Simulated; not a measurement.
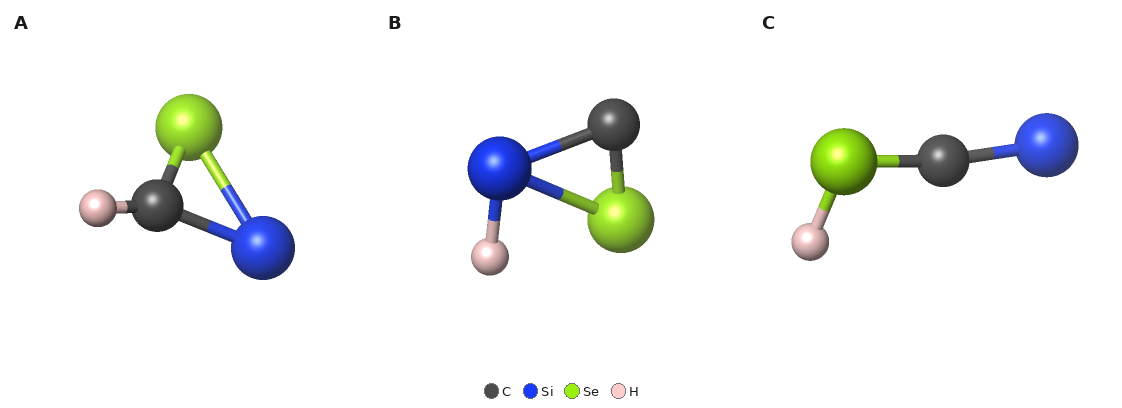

3 stationary structures of one formula. State: charge +1, singlet. Geometries: PBE0-D4/def2-TZVP. Electronic energies: RHF-CCSD(T) (frozen core)/def2-TZVPP, without zero-point energy. No frequency run is at hand to confirm each as a minimum.

Question: Which is lowest in energy, and by how much?

Answer: A is lowest (Cs); C lies 195.1 kJ/mol above it, B lies 259.0 kJ/mol above it (Cs).

Timing: 3 timed runs behind this (CCSD(T)/def2-TZVPP; inputs of 4 atoms) took 9.5 to 18 s of wall time each, on 2 threads of Arm Neoverse V1. The hosts were shared, so the times are rough. The program was a development build.
